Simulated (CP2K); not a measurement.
**Near-edge X-ray absorption of propane by TDDFT**

Wanted: line positions and strengths at the C K edge of propane.

Program: CP2K 2026.2. Level of theory: linear-response TDDFT with core-valence separation, all-electron GAPW. Results are calculated unless marked as measured.

## (1) The starting structure

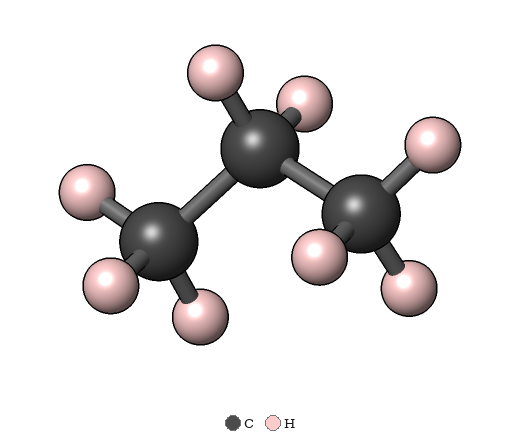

Start, viewed tilted; carbon dark grey, hydrogen pink.

Bond lengths: C1–C2 1.519 Å, C2–C3 1.519 Å, C1–H4 1.094 Å, C1–H5 1.095 Å, C1–H6 1.095 Å, C2–H7 1.096 Å, C2–H8 1.096 Å, C3–H9 1.094 Å, C3–H10 1.095 Å, C3–H11 1.095 Å. Angles: C1–C2–C3 111.7°, C1–C2–H7 109.4°, C1–C2–H8 109.4°, C3–C2–H7 109.4°, C3–C2–H8 109.4°, H7–C2–H8 107.3°, C2–C1–H4 110.3°, C2–C1–H5 111.0°, C2–C1–H6 111.0°, H4–C1–H5 108.1°, H4–C1–H6 108.1°, H5–C1–H6 108.3°, C2–C3–H9 110.3°, C2–C3–H10 111.0°.

## (2) Relaxing the start structure

The start structure is a rough guess, built from the bonding pattern.

run.inp reads:

```
&GLOBAL
  PROJECT mol
  RUN_TYPE GEO_OPT
  PRINT_LEVEL LOW
  PREFERRED_DIAG_LIBRARY SCALAPACK
&END GLOBAL
&MOTION
  &GEO_OPT
    OPTIMIZER BFGS
    MAX_ITER 60
    MAX_FORCE 6.0E-4
    MAX_DR 6.0E-3
    RMS_DR 3.0E-3
  &END GEO_OPT
&END MOTION
&FORCE_EVAL
  &DFT
    BASIS_SET_FILE_NAME BASIS_MOLOPT_UZH
    POTENTIAL_FILE_NAME POTENTIAL_UZH
    CHARGE 0
    &MGRID
      CUTOFF 320
      REL_CUTOFF 40
    &END MGRID
    &SCF
      EPS_SCF 1.0E-6
      MAX_SCF 60
    &END SCF
    &XC
      &XC_FUNCTIONAL PBE
      &END XC_FUNCTIONAL
    &END XC
  &END DFT
  &SUBSYS
    &CELL
      ABC 12 12 12
      PERIODIC XYZ
    &END CELL
    &TOPOLOGY
      &CENTER_COORDINATES
      &END CENTER_COORDINATES
    &END TOPOLOGY
    &COORD
      C     1.125600    0.516700   -0.317700
      C     0.131200   -0.602600   -0.059300
      C    -1.224600   -0.062000    0.362500
      H     2.092700    0.102700   -0.619600
      H     0.774100    1.176900   -1.117100
      H     1.280200    1.119800    0.582700
      H     0.520400   -1.262600    0.723800
      H     0.017100   -1.205800   -0.966800
      H    -1.922200   -0.885900    0.542500
      H    -1.144200    0.522900    1.284400
      H    -1.650300    0.580000   -0.415400
    &END COORD
    &KIND C
      BASIS_SET TZV2P-MOLOPT-PBE-GTH-q4
      POTENTIAL GTH-PBE-q4
    &END KIND
    &KIND H
      BASIS_SET TZV2P-MOLOPT-PBE-GTH-q1
      POTENTIAL GTH-PBE-q1
    &END KIND
  &END SUBSYS
&END FORCE_EVAL
```

Run with:

```console
$ OMP_NUM_THREADS=2 cp2k.psmp -i run.inp -o run.out
```

Numbers of over 12 decimals in the logs are rounded to 6 here.

Log:

```text
 [... set-up and first SCF ...]
    12 DIIS/Diag.  0.42E-06    1.2     0.00000042       -21.8368922147 -5.34E-11
  *** SCF run converged in    12 steps ***
  Electronic density on regular grids:        -20.0000000001       -0.0000000001
  Core density on regular grids:               19.9999999984       -0.0000000016
  Total charge density on r-space grids:       -0.0000000016
  Total charge density g-space grids:          -0.0000000016
  Overlap energy of the core charge distribution:               2.27759e-06
[...]
Total charge density on r-space grids:       -0.0000000015
  Total charge density g-space grids:          -0.0000000015
  Overlap energy of the core charge distribution:               1.97105e-06
  Self energy of the core charge distribution:                -51.245575
  Core Hamiltonian energy:                                     16.579254
  Hartree energy:                                              20.954907
  Exchange-correlation energy:                                 -8.126056
  Total energy:                                               -21.837467
 ENERGY| Total FORCE_EVAL ( QS ) energy [hartree]            -21.837467
```

Run time: 68 s. Hardware: 2 threads of Arm Neoverse V1, shared host; peak memory 0.99 GiB.

The optimisation converged. Bond lengths (Å): C1–C2 1.531, C2–C3 1.531, C–H 1.099 to 1.102.

## (3) C K edge, PBEh(45%), aug-cc-pVDZ

One atom of each bonding pattern is excited: C1 (bonded to C and 3 H), counted 2 times and C2 (bonded to 2 C and 2 H).

run.inp reads:

```
&GLOBAL
  PROJECT mol
  RUN_TYPE ENERGY
  PRINT_LEVEL LOW
  PREFERRED_DIAG_LIBRARY SCALAPACK
&END GLOBAL
&FORCE_EVAL
  &DFT
    BASIS_SET_FILE_NAME EMSL_BASIS_SETS
    POTENTIAL_FILE_NAME POTENTIAL
    AUTO_BASIS RI_XAS MEDIUM
    CHARGE 0
    &MGRID
      CUTOFF 300
      REL_CUTOFF 50
      NGRIDS 5
    &END MGRID
    &QS
      METHOD GAPW
    &END QS
    &POISSON
      PERIODIC NONE
      PSOLVER WAVELET
    &END POISSON
    &SCF
      SCF_GUESS ATOMIC
      EPS_SCF 1.0E-07
      MAX_SCF 60
    &END SCF
    &XC
      &XC_FUNCTIONAL
        &HYB_GGA_XC_PBEH
          _BETA 0.45
        &END HYB_GGA_XC_PBEH
      &END XC_FUNCTIONAL
      &HF
        FRACTION 0.45
        &MEMORY
          MAX_MEMORY 3600
        &END MEMORY
      &END HF
    &END XC
    &XAS_TDP
      &DONOR_STATES
        DEFINE_EXCITED BY_INDEX
        ATOM_LIST 1 2
        STATE_TYPES 1s 1s
        N_SEARCH 3
        LOCALIZE
      &END DONOR_STATES
      TAMM_DANCOFF T
      N_EXCITED 30
      GRID C 150 200
      &KERNEL
        RI_REGION 3
        &XC_FUNCTIONAL
          &HYB_GGA_XC_PBEH
            _BETA 0.45
          &END HYB_GGA_XC_PBEH
        &END XC_FUNCTIONAL
        &EXACT_EXCHANGE
          FRACTION 0.45
        &END EXACT_EXCHANGE
      &END KERNEL
    &END XAS_TDP
    &LOCALIZE
    &END LOCALIZE
  &END DFT
  &SUBSYS
    &CELL
      ABC 13 13 13
      PERIODIC NONE
    &END CELL
    &TOPOLOGY
      &CENTER_COORDINATES
      &END CENTER_COORDINATES
    &END TOPOLOGY
    &COORD
      C     1.140537    0.516470   -0.322537
      C     0.131868   -0.604658   -0.059212
      C    -1.237916   -0.071219    0.366900
      H     2.119852    0.122133   -0.627693
      H     0.786340    1.186136   -1.120372
      H     1.292624    1.129641    0.578127
      H     0.523999   -1.278812    0.718495
      H     0.021908   -1.221725   -0.965020
      H    -1.954669   -0.883115    0.552445
      H    -1.159677    0.524283    1.288645
      H    -1.664866    0.580866   -0.409777
    &END COORD
    &KIND C
      BASIS_SET aug-cc-pVDZ
      POTENTIAL ALL
    &END KIND
    &KIND H
      BASIS_SET aug-cc-pVDZ
      POTENTIAL ALL
    &END KIND
  &END SUBSYS
&END FORCE_EVAL
```

Log:

```text
[banner, memory and clock lines left out]
 [... set-up lines ...]
 [... banner ...]
 TOTAL NUMBERS AND MAXIMUM NUMBERS
  Total number of            - Atomic kinds:                                   2
                             - Atoms:                                         11
                             - Shell sets:                                    64
                             - Shells:                                        67
                             - Primitive Cartesian functions:                107
                             - Cartesian basis functions:                    147
                             - Spherical basis functions:                    141
  Maximum angular momentum of the orbital basis functions:                     2
 SCF PARAMETERS         Density guess:                                    ATOMIC
                        max_scf:                                              60
                        max_scf_history:                                       0
                        max_diis:                                              4
                        eps_scf:                                        1.00E-07
                        eps_scf_history:                                0.00E+00
                        eps_diis:                                       1.00E-01
                        eps_eigval:                                     1.00E-05
                        level_shift [a.u.]:                             0.000000
                        Mixing method:                           DIRECT_P_MIXING
                        No outer SCF
 Extrapolation method: initial_guess
 Number of electrons:                                                         26
 Number of occupied orbitals:                                                 13
 Number of molecular orbitals:                                                13
 Number of orbital functions:                                                141
 Number of independent orbital functions:                                    141
 SCF WAVEFUNCTION OPTIMIZATION
  Step     Update method      Time    Convergence         Total energy    Change
     1 P_Mix/Diag. 0.40E+00    7.3     0.46832155      -119.6596107803 -1.20E+02
     2 P_Mix/Diag. 0.40E+00    2.6     0.30343494      -119.2665110998  3.93E-01
     3 P_Mix/Diag. 0.40E+00    2.6     0.18813544      -119.1156304549  1.51E-01
     4 P_Mix/Diag. 0.40E+00    2.6     0.11512100      -119.0585518549  5.71E-02
     5 P_Mix/Diag. 0.40E+00    2.6     0.07018457      -119.0367093210  2.18E-02
     6 DIIS/Diag.  0.33E-02    2.6     0.04405018      -119.0281807407  8.53E-03
     7 DIIS/Diag.  0.39E-03    2.5     0.00078387      -119.0221219956  6.06E-03
     8 DIIS/Diag.  0.23E-03    2.5     0.00010230      -119.0221222913 -2.96E-07
     9 DIIS/Diag.  0.80E-04    2.6     0.00004530      -119.0221223304 -3.91E-08
    10 DIIS/Diag.  0.29E-04    2.6     0.00001411      -119.0221223370 -6.64E-09
    11 DIIS/Diag.  0.54E-05    2.5     0.00000297      -119.0221223388 -1.76E-09
    12 DIIS/Diag.  0.11E-05    2.6     0.00000102      -119.0221223388 -3.93E-11
    13 DIIS/Diag.  0.77E-06    2.6     0.00000032      -119.0221223388 -1.21E-12
    14 DIIS/Diag.  0.11E-06    2.6     0.00000015      -119.0221223388 -4.12E-13
    15 DIIS/Diag.  0.94E-08    2.5     0.00000001      -119.0221223388  2.84E-14
  *** SCF run converged in    15 steps ***
  Electronic density on regular grids:        -20.3422277111        5.6577722889
  Core density on regular grids:               26.0000000000       -0.0000000000
  Hard and soft densities (Lebedev):         -141.3127269023     -135.6549544599
  Total Rho_soft + Rho1_hard - Rho1_soft      -26.0000001535
  Total charge density (r-space):              -0.0000001536
  Total Rho_soft + Rho0_soft (g-space):        -0.0000002018
  Overlap energy of the core charge distribution:               5.50419e-06
  Self energy of the core charge distribution:                -98.622032
  Core Hamiltonian energy:                                    -17.988830
  Hartree energy:                                              40.093769
  Exchange-correlation energy:                                 -4.922648
  Hartree-Fock Exchange energy:                                -8.271304
  GAPW| Exc from hard and soft atomic rho1:                    -5.939876
  GAPW| local Eh = 1 center integrals:                        -23.371207
  Total energy:                                              -119.022122
  !===========================================================================!
  !                              XAS TDP                                      !
  !    Starting TDDFPT driven X-rays absorption spectroscopy calculations     !
  !===========================================================================!
  # Create and initialize the XAS_TDP environment
 LOCALIZE| The spread relative to a set of orbitals is computed
 LOCALIZE| Orbitals to be localized: Those with index between          1 and        3
 LOCALIZE| Spread defined by the Berry phase operator
 LOCALIZE| Optimal unitary transformation generated by Jacobi algorithm
  XAS_TDP| Reference calculation: Restricted Closed-Shell Kohn-Sham
  XAS_TDP| Tamm-Dancoff Approximation (TDA): On
  XAS_TDP| Transition Dipole Representation: VELOCITY
  XAS_TDP| EPS_PGF_XAS: 1.0E-05 (= EPS_PGF_ORB)
  XAS_TDP| EPS_FILTER: 1.0E-10
  XAS_TDP| Radial Grid(s) Info: Kind,  na,  nr
                                   C, 150, 200
  XAS_TDP| RI Region's Radius:  3.00 Ang
  XAS_TDP| XC Kernel Functional(s) used for the kernel:
 [... set-up lines ...]
  XAS_TDP| Exact Exchange Kernel: Yes
  EXACT_EXCHANGE| Scale: 0.450
  EXACT_EXCHANGE| Potential : Coulomb
  EXACT_EXCHANGE| EPS_SCREENING: 1.0E-08
  XAS_TDP| Overlap matrix occupation:  1.00
  # Localizing core orbitals for better identification
    Spread Functional     sum_in -w_i ln(|z_in|^2)    sum_in w_i(1-|z_in|^2)
                          sum_in w_i(1-|z_in|^2)/n
    Initial Spread (Berry) :                 3.7884773190        3.6346096034
                                             1.2115365345
    Localization by iterative Jacobi rotation
    Localization  for spin   1 converged in      2 iterations
    Spread Functional     sum_in -w_i ln(|z_in|^2)    sum_in w_i(1-|z_in|^2)
                          sum_in w_i(1-|z_in|^2)/n
    Total Spread (Berry) :                   0.2952593536        0.2949427619
                                             0.0983142540
  # Diagonalize localized MOs wrt the KS matrix in the subspace of each excited
    atom for better donor state identification.
  # Assign the relevant subset of the    3  lowest energy MOs to excited atoms
                    Associated    Associated        Distance to   MO spread (Ang^2)
  Spin  MO index    atom index     atom kind    MO center (Ang)   -w_i ln(|z_ij|^2)
     1         1             2             C          7.565E-06           2.756E-02
     1         2             1             C          2.155E-05           2.756E-02
  # Integrating the xc kernel on the atomic grids ...
      Excited atom, natoms in RI_REGION:
                 1                   10
                 2                   11
  # Computing the RI 3-center Coulomb integrals ...
  # Computing the RI 3-center Exchange integrals for batch    1(/   1) of 2 atoms of kind: C
  # Start of calculations for donor state of type 1s for atom   1 of kind C
    The following localized MO(s) have been associated with the donor state(s)
    based on the overlap with the components of a minimal STO basis:
                                             Spin   MO index     overlap(sum)
                                                1          2          0.99074
    The next best overlap for spin 1 is 0.00000 for MO with index    1
    Mulliken population analysis retricted to the associated MO(s) yields:
                                                  Spin  MO index     charge
                                                     1         2      0.990
    Calculations done:
    First singlet XAS excitation energy (eV):                283.458767
  # Start of calculations for donor state of type 1s for atom   2 of kind C
    The following localized MO(s) have been associated with the donor state(s)
    based on the overlap with the components of a minimal STO basis:
                                             Spin   MO index     overlap(sum)
                                                1          1          0.99021
    The next best overlap for spin 1 is 0.00000 for MO with index    1
    Mulliken population analysis retricted to the associated MO(s) yields:
                                                  Spin  MO index     charge
                                                     1         1      0.990
    Calculations done:
    First singlet XAS excitation energy (eV):                283.697213
  !===========================================================================!
  !     End of TDDFPT driven X-rays absorption spectroscopy calculations      !
  !===========================================================================!
 ENERGY| Total FORCE_EVAL ( QS ) energy [hartree]           -119.022122
```

It took 53 s on 2 threads; peak memory 1.5 GiB.

141 basis functions. The leading line of an atom is its first one with 35 % of the strongest within 2.5 eV of its lowest line over the strength cut. The first lines with a strength over 0.0015, states within 0.01 eV together:

```csv
atom,energy (eV),states,"strength, one atom"
"C1 (bonded to C and 3 H), 2 alike",283.46,1,0.0058
,284.21,1,0.0169
,284.23,1,0.0166
,285.10,1,0.0044
,285.34,1,0.0058
,285.50,1,0.0019
,285.78,1,0.0024
C2 (bonded to 2 C and 2 H),283.70,1,0.0091
,284.34,1,0.0182
,284.76,1,0.0027
,285.59,1,0.0049
,285.78,1,0.0043
,286.61,1,0.0047
,286.68,1,0.0028
```

On this uncorrected scale the thresholds (GW2X ionisation energy less its shift, from the run below) lie at C1 285.4 and C2 285.7 eV; lines above them are discretised continuum.

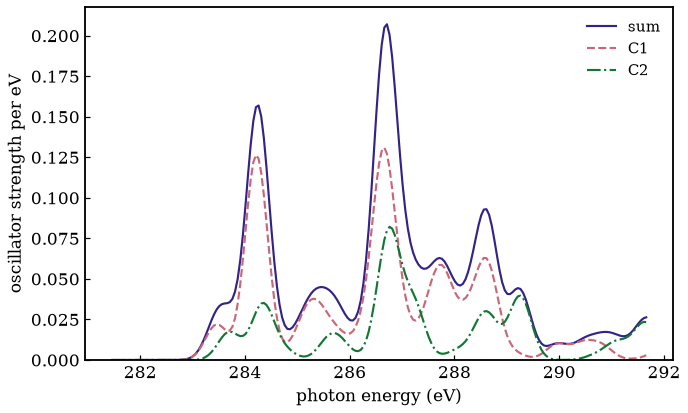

The C K spectrum of all atoms, Gaussian full width 0.5 eV.

## (4) GW2X correction, C K edge

Changed: GW2X switched on. The orbitals of the earlier run with this functional and basis are copied in, so most of the SCF is skipped.

Changes to run.inp since step 3:

```diff
@@ -25,3 +25,3 @@
     &SCF
-      SCF_GUESS ATOMIC
+      SCF_GUESS RESTART
       EPS_SCF 1.0E-07
@@ -64,2 +64,4 @@
       &END KERNEL
+      &GW2X
+      &END GW2X
     &END XAS_TDP
```

Log:

```text
 [... SCF ...]
 Total energy:                                              -119.022122
 [...]
  # Start of calculations for donor state of type 1s for atom   1 of kind C
    The following localized MO(s) have been associated with the donor state(s)
    based on the overlap with the components of a minimal STO basis:
                                             Spin   MO index     overlap(sum)
                                                1          2          0.99074
    The next best overlap for spin 1 is 0.00000 for MO with index    1
    Mulliken population analysis retricted to the associated MO(s) yields:
                                                  Spin  MO index     charge
                                                     1         2      0.990
    - GW2X correction for donor MO with spin  1 and MO index    2:
                             iteration                convergence (eV)
                                     1                       11.341569
                                     2                        1.358189
                                     3                        0.009403
      Final GW2X shift for this donor MO (eV):   6.380155
    Calculations done:
    First singlet XAS excitation energy (eV):                289.838921
    Ionization potentials for XPS (GW2X):                    291.801237
  # Start of calculations for donor state of type 1s for atom   2 of kind C
    The following localized MO(s) have been associated with the donor state(s)
    based on the overlap with the components of a minimal STO basis:
                                             Spin   MO index     overlap(sum)
                                                1          1          0.99021
    The next best overlap for spin 1 is 0.00000 for MO with index    1
    Mulliken population analysis retricted to the associated MO(s) yields:
                                                  Spin  MO index     charge
                                                     1         1      0.990
    - GW2X correction for donor MO with spin  1 and MO index    1:
                             iteration                convergence (eV)
                                     1                       11.516060
                                     2                        1.402219
                                     3                        0.010006
                                     4                        0.000000
      Final GW2X shift for this donor MO (eV):   6.157679
    Calculations done:
    First singlet XAS excitation energy (eV):                289.854892
    Ionization potentials for XPS (GW2X):                    291.818334
  !===========================================================================!
  !     End of TDDFPT driven X-rays absorption spectroscopy calculations      !
  !===========================================================================!
 ENERGY| Total FORCE_EVAL ( QS ) energy [hartree]           -118.268970
```

The job ended after 19 s (2 threads; peak memory 1.4 GiB).

The closing ENERGY line (-118.269 Ha) differs from the SCF total energy (-119.022 Ha); it is printed after the GW2X step and isn't used here.

Against PBEh(45%) in aug-cc-pVDZ, the leading lines move by +6.38 eV (C1, to 290.59) and +6.16 eV (C2, to 289.86).

| atom | GW2X shift (eV) | core ionisation energy (eV) | leading line (eV) | term value (eV) |
| --- | --- | --- | --- | --- |
| C1 | 6.38 | 291.80 | 290.59 | 1.21 |
| C2 | 6.16 | 291.82 | 289.86 | 1.96 |

(Continued in part 2 of 2.)

[Banner, clock and machine lines of the logs are left out without a mark of their own.]

[Logs are printed without paths, hosts, clocks, repeated set-up lines and the standing remarks that a program may print on its own settings, such as how far it seeks lower states.]

[Hosts, paths, dates, database ids (printed as entryN), source tags and the programs' standing remarks are cut or masked in the printed files.]
